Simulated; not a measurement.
# YP: phonon dispersion

YP (space group F4̄3m, No. 216), with a = 6.223 Å. Frequencies computed with PBEsol from force constants that density-functional perturbation theory gave on 4 × 4 × 4 wavevectors (a plane-wave cutoff of 980 eV and 8 × 8 × 8 k-points), at the computed lattice constants. Acoustic and optical branches have colours of their own. The density of states beside it is slightly smoothed.

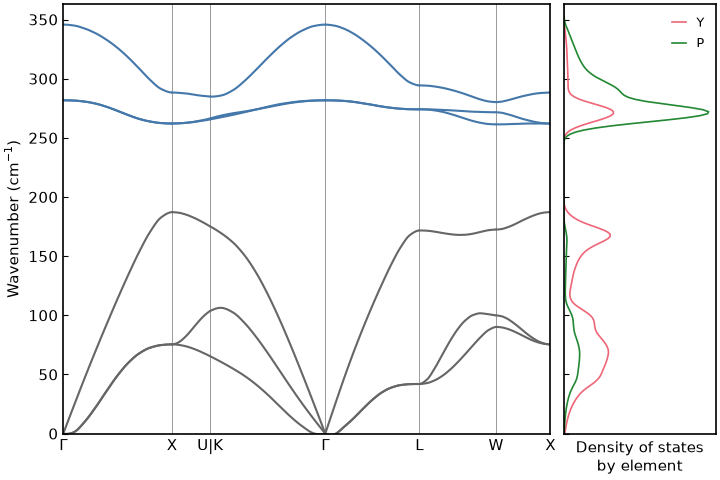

Between 187 and 261 cm⁻¹ there are no modes; this gap parts the acoustic from the optical branches. Y has most of the kinetic energy under the gap (about 80 %), P over it (about 80 %). Half of the modes lie below 187 cm⁻¹, and the density of states is highest near 272 cm⁻¹. With these modes the heat capacity at 300 K is 92 % of the Dulong–Petit value. The zero-point energy comes to 34.8 meV per atom. Close to Γ the long-range electric field of the longitudinal optical vibrations matters: towards X the highest mode starts at 346 cm⁻¹, while without that field no zone-centre mode would lie above 282 cm⁻¹.

The structure was drawn up for calculations; no measured crystal of this kind stands behind it.

Cost of the run (DFPT phonons, PBEsol, YP, 2 atoms, k-mesh 8×8×8, cutoff 979.6 eV, q-mesh 4×4×4): 2.7 min of wall time on 4 threads of Arm Neoverse V1, shared host.
